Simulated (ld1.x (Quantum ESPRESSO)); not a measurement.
**How the scale of all radii shapes a PAW potential for Co**

Aim: generate and test one potential in full, then change the scale of all radii and see what happens to hardness, ghosts and transferability.

Method: ld1.x (Quantum ESPRESSO) 7.5, PW91, scalar-relativistic.

2 further runs of the same task are left out: 2 that didn't finish.

### 1 Starting point

Typed settings, in words:

- element: cobalt (Co, Z = 27)
- type: PAW
- frozen core: [Ne] 3s2
- valence charge: 15
- reference configuration: 3p6 3d7 4s1 4p1
- partial waves: 4s (bound): rcut 1.40, rcutus 1.95 bohr; 4s channel at 0.85 Ry: rcut 1.40, rcutus 1.95 bohr; 3p (bound): rcut 1.20, rcutus 1.55 bohr; 4p (bound): rcut 1.20, rcutus 1.55 bohr; 3d (bound): rcut 1.25, rcutus 1.45 bohr; 3d channel at 0.5 Ry: rcut 1.25, rcutus 1.45 bohr
- local potential: all-electron potential smoothed inside 1.70 bohr (lloc = -1)
- core correction: Bessel-smoothed model core inside 1.10 bohr
- augmentation charge: BESSEL, radius 1.00 bohr

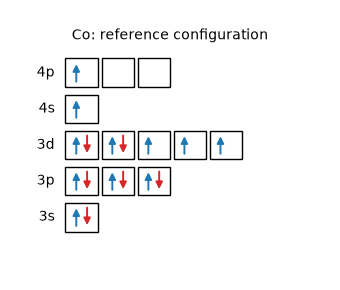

The outer shells as boxes. The arrows follow Hund's rule for the drawing; the calculation itself is spin-unpolarised.

### 2 The first potential

Co.in reads:

```
 &input
   title='Co', zed=27., rel=1, dft='PW91', iswitch=3,
   config='[Ar] 3d7 4s1 4p1',
   nld=3, rlderiv=2.15, eminld=-7.0, emaxld=5.0, deld=0.02
 /
 &inputp
   pseudotype=3, lpaw=.true., tm=.true., lloc=-1, rcloc=1.70,
   nlcc=.true., new_core_ps=.true., rcore=1.10,
   which_augfun='BESSEL', rmatch_augfun=1.00,
   file_pseudopw='Co.UPF', file_wfcaegen='ae.wfc', file_wfcncgen='nc.wfc', file_beta='beta', file_chi='chi', file_wfcusgen='us.wfc'
 /
6
4S  1  0   1.00   0.00  1.40  1.95  0.0
4S  1  0   0.00   0.85  1.40  1.95  0.0
3P  2  1   6.00   0.00  1.20  1.55  0.0
4P  3  1   1.00   0.00  1.20  1.55  0.0
3D  3  2   7.00   0.00  1.25  1.45  0.0
3D  3  2   0.00   0.50  1.25  1.45  0.0
 &test
   configts(1)='3p6 3d7 4s1 4p1'
 /
```

The run is started by

```console
$ ld1.x < Co.in > Co.out
```

Output in Co.out (without the banner and most projector matrices):

```text
     Program LD1 v.7.5
     --------------------------- All-electron run ----------------------------

     Co
     scalar relativistic calculation

     atomic number is 27.00
     dft =PW91   lsd =0 sic =0 latt =0  beta=0.20 tr2=1.0E-14
     Exchange-correlation= PW91
                           (   1   4   2   2   0   0   0)
     mesh =1193 r(mesh) =  99.89935 a.u. xmin = -7.00 dx = 0.01250
     1 Ry =  13.60569312 eV, c = 137.03599908

     n l     nl                  e(Ry)          e(Ha)          e(eV)
     1 0     1S 1( 2.00)      -558.3453      -279.1727     -7596.6753
     2 0     2S 1( 2.00)       -66.2200       -33.1100      -900.9688
     2 1     2P 1( 6.00)       -56.7476       -28.3738      -772.0910
     3 0     3S 1( 2.00)        -7.6629        -3.8315      -104.2591
     3 1     3P 1( 6.00)        -4.9645        -2.4823       -67.5455
     3 2     3D 1( 7.00)        -0.7412        -0.3706       -10.0845
     4 0     4S 1( 1.00)        -0.4911        -0.2456        -6.6819
     4 1     4P 1( 1.00)        -0.1579        -0.0789        -2.1480

     final scf error:  8.8E-15 reached in  30 iterations

     Etot =   -2786.698388 Ry,   -1393.349194 Ha,  -37914.963092 eV

     Ekin =    2822.620912 Ry,    1411.310456 Ha,   38403.713938 eV
     Encl =   -6671.665821 Ry,   -3335.832910 Ha,  -90772.637777 eV
     Eh   =    1181.602365 Ry,     590.801182 Ha,   16076.519166 eV
     Exc  =    -119.255844 Ry,     -59.627922 Ha,   -1622.558419 eV

     normalization and overlap integrals

     s(1S/1S) =  1.000000  <r> =   0.0562  <r2> =    0.0042  r(max) =   0.0366
     s(2S/2S) =  1.000000  <r> =   0.2555  <r2> =    0.0771  r(max) =   0.2131
     s(2P/2P) =  1.000000  <r> =   0.2249  <r2> =    0.0621  r(max) =   0.1723
     s(3S/3S) =  1.000000  <r> =   0.7738  <r2> =    0.6917  r(max) =   0.6648
     s(3P/3P) =  1.000000  <r> =   0.8160  <r2> =    0.7864  r(max) =   0.6816
     s(3D/3D) =  1.000000  <r> =   1.0582  <r2> =    1.5044  r(max) =   0.6648
     s(4S/4S) =  1.000000  <r> =   2.7998  <r2> =    9.1160  r(max) =   2.2629
     s(4P/4P) =  1.000000  <r> =   4.0710  <r2> =   19.9583  r(max) =   3.0931

     ------------------------ End of All-electron run ------------------------

     --------------------- Generating PAW atomic setup --------------------

      Generating local potential from pseudized AE potential:
      Matching radius rcloc =   1.7000

      Local pseudo, rcloc= 1.698 Estimated cut-off energy=     8.53 Ry

      Computing core charge for nlcc:

       r > 1.11 : true rho core
      Core charge pseudized with two Bessel functions
      Integrated core pseudo-charge :   2.55
      Wfc-us  4S rcutus= 1.972  Estimated cut-off energy=    10.90 Ry
      Wfc-us  4S rcutus= 1.972  Estimated cut-off energy=    12.80 Ry
      Wfc-us  3P rcutus= 1.536  Estimated cut-off energy=    36.44 Ry
      Wfc-us  4P rcutus= 1.536  Estimated cut-off energy=    69.16 Ry
      Wfc-us  3D rcutus= 1.461  Estimated cut-off energy=    54.42 Ry
      Wfc-us  3D rcutus= 1.461  Estimated cut-off energy=    76.53 Ry

     Required augmentation: BESSEL   radius:    1.000000
     Suggested rho cutoff for augmentation:  98.46 Ry

     Estimated PAW energy = -304.649006 Ryd

     The PAW screened D coefficients
     0.49305     0.61010     0.00000     0.00000     0.00000     0.00000
     0.61010     0.75537     0.00000     0.00000     0.00000     0.00000
     0.00000     0.00000    -4.84667    -0.69916     0.00000     0.00000
     0.00000     0.00000    -0.69916    -1.01480     0.00000     0.00000
     0.00000     0.00000     0.00000     0.00000    -2.31446    -1.32370
     0.00000     0.00000     0.00000     0.00000    -1.32370    -0.79350

     The PAW descreened D coefficients (US)
    -0.04542    -0.09737     0.00000     0.00000     0.00000     0.00000
    -0.09737    -0.16226     0.00000     0.00000     0.00000     0.00000
     0.00000     0.00000     1.33519    -1.86115     0.00000     0.00000
     0.00000     0.00000    -1.86115    -2.18896     0.00000     0.00000
     0.00000     0.00000     0.00000     0.00000     2.65429     1.69167
     0.00000     0.00000     0.00000     0.00000     1.69167     1.05571

     ------------------- End of pseudopotential generation -------------------

     [... the all-electron block is printed once more ...]


     Computing logarithmic derivative in   2.13920
     Computing logarithmic derivative in   2.13920
     Computing the partial wave expansion
     R is outside the sphere for l=    0 j= 0.00
     R is outside the sphere for l=    0 j= 0.00
     R is outside the sphere for l=    1 j= 0.00
     R is outside the sphere for l=    1 j= 0.00
     R is outside the sphere for l=    2 j= 0.00
     R is outside the sphere for l=    2 j= 0.00

     ---------------------- Testing the pseudopotential ----------------------

     Co
     scalar relativistic calculation

     atomic number is 27.00   valence charge is 15.00
     dft = SLA  PW   GGX  GGC   lsd =0 sic =0 latt =0  beta=0.20 tr2=1.0E-14
     mesh =1193 r(mesh) =  99.89935 xmin = -7.00 dx = 0.01250

     n l     nl             e AE (Ry)        e PS (Ry)    De AE-PS (Ry)
     2 1     3P   1( 6.00)       -4.96450       -4.96449       -0.00002
     3 2     3D   1( 7.00)       -0.74120       -0.74119       -0.00001
     1 0     4S   1( 1.00)       -0.49111       -0.49111        0.00000
     3 1     4P   1( 1.00)       -0.15787       -0.15787       -0.00000

     eps = 5.7E-16  iter =  6

     Etot =   -2786.698388 Ry,   -1393.349194 Ha,  -37914.963092 eV
     Etotps =  -304.648917 Ry,    -152.324458 Ha,   -4144.959672 eV

     Ekin =     269.437384 Ry,     134.718692 Ha,    3665.882362 eV
     Encl =    -640.882769 Ry,    -320.441384 Ha,   -8719.654277 eV
     Ehrt =     186.052336 Ry,      93.026168 Ha,    2531.370991 eV
     Ecxc =    -119.255868 Ry,     -59.627934 Ha,   -1622.558747 eV
     (Ecc =      -3.585979 Ry,      -1.792989 Ha,     -48.789728 eV)

     ---------------------- End of pseudopotential test ----------------------
```

It took 2.8 s on 1 thread, shared host. This counts the later configuration tests of the new file too.

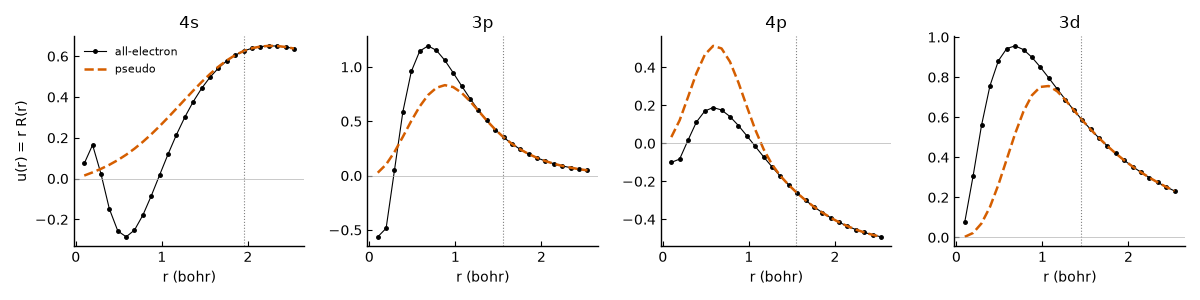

All-electron and pseudo partial waves (4s, 3p, 4p, 3d), with the matching radii dotted. The curves join 26 sampled radii, too few to resolve the innermost nodes.

### 3 Transferability test

Co.test.in reads:

```
 &input
   title='Co', zed=27., rel=1, dft='PW91', iswitch=2,
   config='[Ar] 3d7 4s1 4p1'
 /
 &test
   file_pseudo='Co.UPF', nconf=8,
   configts(1)='3p6 3d7 4s1 4p1',
   configts(2)='3p6 3d7 4s2 4p0',
   configts(3)='3p6 3d7 4s1 4p0',
   configts(4)='3p6 3d7 4s0 4p0',
   configts(5)='3p5 3d7 4s2 4p0',
   configts(6)='3p6 3d7.5 4s1.5 4p0',
   configts(7)='3p6 3d7 4s0 4p2',
   configts(8)='3p6 3d6 4s2 4p0'
 /
```

The run is started by

```console
$ ld1.x < Co.test.in > Co.test.out
```

Co.test.out, the pseudopotential blocks:

```text
     ---------------------- Testing the pseudopotential ----------------------

     Co
     scalar relativistic calculation

     atomic number is 27.00   valence charge is 15.00
     dft =SLA  PW   GGX  GGC   lsd =0 sic =0 latt =0  beta=0.20 tr2=1.0E-14
     mesh =1193 r(mesh) =  99.89935 xmin = -7.00 dx = 0.01250

     n l     nl             e AE (Ry)        e PS (Ry)    De AE-PS (Ry)
     2 1     3P   1( 6.00)       -4.96450       -4.96449       -0.00002
     3 2     3D   1( 7.00)       -0.74120       -0.74119       -0.00001
     1 0     4S   1( 1.00)       -0.49111       -0.49111        0.00000
     3 1     4P   1( 1.00)       -0.15787       -0.15787       -0.00000

     eps = 5.5E-16  iter =  6

     Etot =   -2786.698388 Ry,   -1393.349194 Ha,  -37914.963096 eV
     Etotps =  -304.648917 Ry,    -152.324458 Ha,   -4144.959672 eV

     Ekin =     269.437384 Ry,     134.718692 Ha,    3665.882361 eV
     Encl =    -640.882769 Ry,    -320.441384 Ha,   -8719.654278 eV
     Ehrt =     186.052336 Ry,      93.026168 Ha,    2531.370992 eV
     Ecxc =    -119.255868 Ry,     -59.627934 Ha,   -1622.558747 eV
     (Ecc =      -3.585979 Ry,      -1.792989 Ha,     -48.789728 eV)

     ---------------------- End of pseudopotential test ----------------------

     ---------------------- Testing the pseudopotential ----------------------

     Co
     [...]
     n l     nl             e AE (Ry)        e PS (Ry)    De AE-PS (Ry)
     2 1     3P   1( 6.00)       -4.82776       -4.82783        0.00008
     3 2     3D   1( 7.00)       -0.60868       -0.60874        0.00006
     1 0     4S   1( 2.00)       -0.40634       -0.40634        0.00000
     3 1     4P   1( 0.00)       -0.09762       -0.09761       -0.00000

     eps = 9.5E-15  iter = 13

     Etot =   -2787.019949 Ry,   -1393.509975 Ha,  -37919.338160 eV
     Etotps =  -304.970514 Ry,    -152.485257 Ha,   -4149.335226 eV
     dEtot_ae =      -0.321561 Ry
     dEtot_ps =      -0.321597 Ry,   Delta E=       0.000036 Ry

     [...]
     ---------------------- End of pseudopotential test ----------------------

     ---------------------- Testing the pseudopotential ----------------------

     Co
     [...]
     n l     nl             e AE (Ry)        e PS (Ry)    De AE-PS (Ry)
     2 1     3P   1( 6.00)       -5.47854       -5.47843       -0.00012
     3 2     3D   1( 7.00)       -1.25355       -1.25343       -0.00011
     1 0     4S   1( 1.00)       -0.94276       -0.94276       -0.00000
     3 1     4P   1( 0.00)       -0.55308       -0.55307       -0.00001

     eps = 9.6E-15  iter = 13

     Etot =   -2786.351444 Ry,   -1393.175722 Ha,  -37910.242684 eV
     Etotps =  -304.301942 Ry,    -152.150971 Ha,   -4140.238839 eV
     dEtot_ae =       0.346944 Ry
     dEtot_ps =       0.346975 Ry,   Delta E=      -0.000031 Ry

     [...]
     ---------------------- End of pseudopotential test ----------------------

     ---------------------- Testing the pseudopotential ----------------------

     Co
     [...]
     n l     nl             e AE (Ry)        e PS (Ry)    De AE-PS (Ry)
     2 1     3P   1( 6.00)       -6.23338       -6.23315       -0.00023
     3 2     3D   1( 7.00)       -1.99646       -1.99621       -0.00025
     1 0     4S   1( 0.00)       -1.54594       -1.54591       -0.00004
     3 1     4P   1( 0.00)       -1.08927       -1.08923       -0.00005

     eps = 3.9E-15  iter = 11

     Etot =   -2785.113740 Ry,   -1392.556870 Ha,  -37893.402858 eV
     Etotps =  -303.064132 Ry,    -151.532066 Ha,   -4123.397577 eV
     dEtot_ae =       1.584648 Ry
     dEtot_ps =       1.584785 Ry,   Delta E=      -0.000137 Ry

     [...]
     ---------------------- End of pseudopotential test ----------------------
```

4 tests gave no usable energy difference (3p5 3d7 4s2 4p0; 3p6 3d7.5 4s1.5 4p0; 3p6 3d7 4s0 4p2; 3p6 3d6 4s2 4p0); the test run stopped with "negative rho".

Energies count from the reference configuration 3p6 3d7 4s1 4p1; the error is all-electron less pseudo.

```csv
valence configuration,charge,ΔE all-electron (eV),error AE − PS (meV)
3p6 3d7 4s2 4p0,0,-4.375,+0.5
3p6 3d7 4s1 4p0,+1,4.720,-0.4
3p6 3d7 4s0 4p0,+2,21.560,-1.9
```

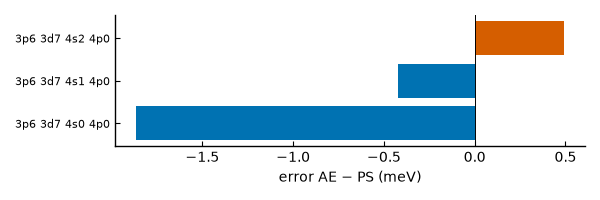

Error of the potential in each test configuration.

[end of part 1 of 2]
